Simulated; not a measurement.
**Run report: CH$_{7}$BFNSn, nudged elastic band (part 2 of 2)**

The same run, continued: CH$_{7}$BFNSn; RKS PBE/def2-SVP. It belongs to a series of runs on one base structure; here: band between the two ends.

Geometry of the input (Å):
```
F  -2.2941  0.6604  1.3076
B  -1.0318  0.8861  1.7273
N  0.0228  0.8484  0.7968
C  -0.0761  0.5642  -0.6217
Sn 0.8204  -1.3785  -1.1771
H  -0.8223  1.1294  2.9004
H  0.9695  1.0138  1.1444
H  0.4083  1.3529  -1.2348
H  -1.1440  0.5279  -0.9099
H  0.8960  -1.5766  -2.8961
H  2.4275  -1.4207  -0.5282
H  -0.0992  -2.6625  -0.4747
```

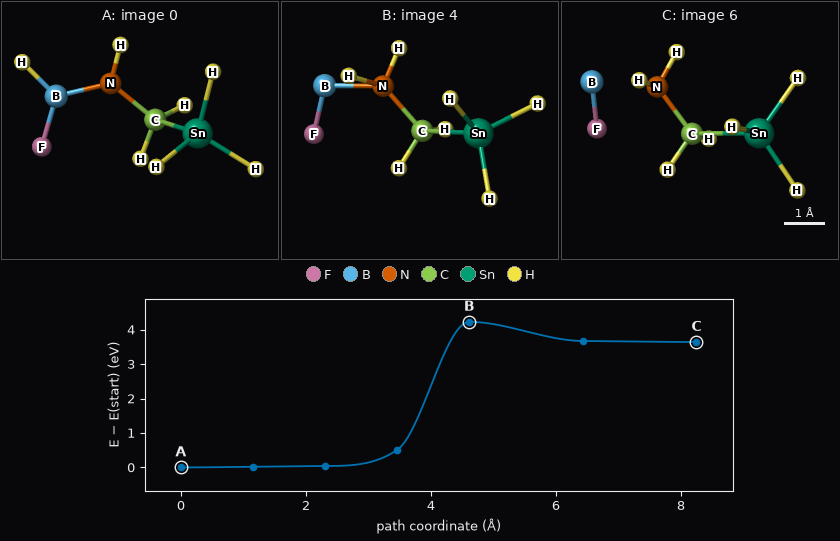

**Figure 1.** Images of the last band (counted from 0; ball-and-stick, seen at a tilt) above the energy along the path; the line is a cubic interpolation that uses the forces. The highest image is number 4, 4.228 eV above the start and 0.587 eV above the end (the climbing image); the end lies 3.641 eV above the start. The path is 8.25 Å long. The band converged in 33 iterations.

```
Total energy: -11851.11274201 eV, -435.5203602962 hartree
Atom 0 at    -2.156784     1.438994     1.576477 Å, force     0.005654    -0.001621    -0.001125 eV/Å
Atom 1 at    -0.863366     1.648644     1.872891 Å, force    -0.015546     0.012352     0.010357 eV/Å
Atom 2 at     0.011645     0.957510     0.769122 Å, force     0.006691    -0.018376     0.008468 eV/Å
Atom 3 at    -0.448015     0.203815    -0.437414 Å, force     0.010637    -0.007669     0.009184 eV/Å
Atom 4 at     0.857751    -1.441600    -1.097627 Å, force    -0.012727     0.001189     0.005350 eV/Å
Atom 5 at     0.191181     0.557414     1.904396 Å, force     0.005179     0.003521    -0.035672 eV/Å
Atom 6 at     0.923076     1.431472     0.685811 Å, force    -0.001545     0.008372    -0.001314 eV/Å
Atom 7 at    -0.575060     0.916583    -1.276810 Å, force    -0.001445     0.000505     0.000414 eV/Å
Atom 8 at    -1.452196    -0.198058    -0.200493 Å, force     0.001305    -0.000980     0.004907 eV/Å
Atom 9 at     1.893839    -0.879176    -2.361029 Å, force     0.004834     0.003565     0.007267 eV/Å
Atom 10 at     1.806373    -1.936819     0.259595 Å, force    -0.003016    -0.001712    -0.000422 eV/Å
Atom 11 at    -0.111543    -2.753779    -1.660919 Å, force    -0.000021     0.000853    -0.007415 eV/Å
Dipole moment:     0.356694    -0.414866    -0.786284 e Å
this run last wrote the band of iteration 33 to [file]; this run last wrote the band within `neb.f_tol` of iteration 28 to [file]
```

### The last band as extended XYZ (Å, eV, eV/Å)
```
12
Properties=species:S:1:pos:R:3:forces:R:3 image=0 energy=-11855.34024
F    -2.2941    0.6604    1.3076    0.0058  -0.0032   0.0013
B    -1.0318    0.8861    1.7273   -0.0080   0.0139  -0.0067
N     0.0228    0.8484    0.7968   -0.0043  -0.0055  -0.0093
C    -0.0761    0.5642   -0.6217   -0.0133  -0.0046   0.0132
Sn    0.8204   -1.3785   -1.1771    0.0044   0.0027  -0.0070
H    -0.8223    1.1294    2.9004    0.0030  -0.0050   0.0039
H     0.9695    1.0138    1.1444    0.0051   0.0006   0.0084
H     0.4083    1.3529   -1.2348    0.0080   0.0040  -0.0049
H    -1.1440    0.5279   -0.9099    0.0005  -0.0023  -0.0011
H     0.8960   -1.5766   -2.8961   -0.0002  -0.0011  -0.0022
H     2.4275   -1.4207   -0.5282    0.0003  -0.0004  -0.0001
H    -0.0992   -2.6625   -0.4747   -0.0013   0.0010   0.0045
12
Properties=species:S:1:pos:R:3:forces:R:3 image=1 energy=-11855.32129
F    -2.2122    0.6772    1.5218    0.0016  -0.0013  -0.0052
B    -0.9225    0.9839    1.7721   -0.0020  -0.0043   0.0037
N     0.0271    0.8882    0.7389    0.0000  -0.0009  -0.0082
C    -0.2067    0.4765   -0.6308   -0.0019   0.0036  -0.0029
Sn    0.8232   -1.4066   -1.1780   -0.0014  -0.0031   0.0060
H    -0.5946    1.3446    2.8868   -0.0047  -0.0040   0.0015
H     0.9967    1.1178    0.9667   -0.0012   0.0012   0.0066
H     0.1129    1.2538   -1.3573    0.0084   0.0015   0.0051
H    -1.2910    0.3103   -0.7775    0.0029   0.0061  -0.0041
H     1.4019   -1.3454   -2.8101   -0.0087  -0.0053  -0.0044
H     2.1705   -1.5884   -0.1040    0.0096   0.0072  -0.0079
H    -0.2285   -2.7668   -0.9946   -0.0026  -0.0006   0.0099
12
Properties=species:S:1:pos:R:3:forces:R:3 image=2 energy=-11855.30014
F    -2.0908    0.7142    1.7131   -0.0141  -0.0149   0.0047
B    -0.7986    1.0930    1.7918    0.0229  -0.0108   0.0129
N     0.0384    0.9340    0.6729   -0.0110   0.0038  -0.0420
C    -0.3300    0.3764   -0.6137   -0.0003   0.0002   0.0101
Sn    0.8163   -1.4379   -1.1726   -0.0108   0.0037   0.0115
H    -0.3730    1.5672    2.8283   -0.0027   0.0062  -0.0057
H     1.0119    1.2312    0.7618   -0.0014   0.0165   0.0172
H    -0.2047    1.1115   -1.4377    0.0149   0.0004   0.0047
H    -1.3986    0.0898   -0.5864    0.0024   0.0053  -0.0036
H     1.8122   -1.1142   -2.5539   -0.0014  -0.0094  -0.0011
H     1.8282   -1.8573    0.1677    0.0038  -0.0005  -0.0044
H    -0.2345   -2.7628   -1.5374   -0.0023  -0.0005  -0.0044
12
Properties=species:S:1:pos:R:3:forces:R:3 image=3 energy=-11854.82882
F    -2.0966    1.3228    1.6917    0.1352  -0.1576   0.2173
B    -0.7551    1.2286    1.7356    0.2263  -0.5937  -0.2119
N    -0.0019    1.0068    0.5763   -0.0449   0.0762  -0.3466
C    -0.4640    0.2877   -0.5827   -0.0453   0.0963  -0.1824
Sn    0.8522   -1.4075   -1.1252   -0.0375   0.0291  -0.0339
H    -0.0570    1.0439    2.6898   -0.2945   0.7880   1.1660
H     0.9957    1.1979    0.6700    0.1382  -0.3065  -0.0865
H    -0.5781    0.9347   -1.4723   -0.0461  -0.0037  -0.2954
H    -1.4559   -0.1467   -0.3416   -0.0110   0.0691  -0.1625
H     1.9609   -0.8696   -2.3406    0.0262  -0.0302  -0.0241
H     1.7570   -1.9214    0.2614   -0.0526   0.0442  -0.0113
H    -0.0802   -2.7321   -1.7284    0.0061  -0.0111  -0.0287
12
Properties=species:S:1:pos:R:3:forces:R:3 image=4 energy=-11851.11269
F    -2.1568    1.4390    1.5765    0.0057  -0.0016  -0.0011
B    -0.8634    1.6486    1.8729   -0.0155   0.0124   0.0104
N     0.0116    0.9575    0.7691    0.0067  -0.0184   0.0085
C    -0.4480    0.2038   -0.4374    0.0106  -0.0077   0.0092
Sn    0.8578   -1.4416   -1.0976   -0.0127   0.0012   0.0053
H     0.1912    0.5574    1.9044    0.0052   0.0035  -0.0357
H     0.9231    1.4315    0.6858   -0.0015   0.0084  -0.0013
H    -0.5751    0.9166   -1.2768   -0.0014   0.0005   0.0004
H    -1.4522   -0.1981   -0.2005    0.0013  -0.0010   0.0049
H     1.8938   -0.8792   -2.3610    0.0048   0.0036   0.0073
H     1.8064   -1.9368    0.2596   -0.0030  -0.0017  -0.0004
H    -0.1115   -2.7538   -1.6609    0.0000   0.0009  -0.0074
12
Properties=species:S:1:pos:R:3:forces:R:3 image=5 energy=-11851.66958
F    -2.2229    2.0329    1.1293   -0.0151   0.0091  -0.0178
B    -1.1973    2.0834    1.9514    0.0101   0.0049   0.0165
N    -0.0201    0.6949    1.0055   -0.0379  -0.0067   0.0087
C    -0.3652    0.1801   -0.3220   -0.0037  -0.0086  -0.0374
Sn    0.9213   -1.4307   -1.1528   -0.0134  -0.0040   0.0057
H    -0.0008   -0.0336    1.7338    0.0207   0.0029   0.0061
H     0.8995    1.1551    1.0411    0.0140  -0.0048   0.0097
H    -0.3578    1.0221   -1.0422    0.0100   0.0041   0.0097
H    -1.4069   -0.1975   -0.2957    0.0045  -0.0024   0.0062
H     1.3827   -1.1053   -2.7886    0.0024   0.0009   0.0004
H     2.3351   -1.4995   -0.1526    0.0078   0.0081  -0.0105
H     0.1094   -2.9569   -1.0734    0.0007  -0.0035   0.0026
12
Properties=species:S:1:pos:R:3:forces:R:3 image=6 energy=-11851.69932
F    -1.9580    2.3882    0.9422    0.0101  -0.0058   0.0161
B    -1.3258    1.9610    2.0128   -0.0078   0.0053  -0.0176
N    -0.1940    0.4865    1.0874    0.0011   0.0054   0.0133
C    -0.2751    0.2636   -0.3589    0.0022  -0.0070  -0.0080
Sn    0.9672   -1.3798   -1.1705   -0.0001   0.0002   0.0001
H    -0.4731   -0.3332    1.6453    0.0020   0.0021  -0.0030
H     0.7493    0.7434    1.4109   -0.0041  -0.0033  -0.0014
H     0.0082    1.1998   -0.8797   -0.0027   0.0013   0.0017
H    -1.3312    0.0627   -0.6286    0.0002   0.0011  -0.0023
H     0.7934   -1.5643   -2.8825   -0.0001   0.0008   0.0010
H     2.6196   -1.0424   -0.7766   -0.0019   0.0006  -0.0001
H     0.4962   -2.8404   -0.3678    0.0011  -0.0006   0.0003
```

### Summary

- outcome: converged
- highest image above the start: 4.228 eV
- highest image above the end: 0.587 eV
- hardware: 2 threads of Intel Xeon @ 2.50GHz (Skylake/Cascade Lake), 16 GiB of memory available, shared host
- wall time: 7.3 min (CPU time 14 min)
- peak memory: 0.18 GiB

### Notes

Whether the highest image is a saddle point, and of what order, was not checked.
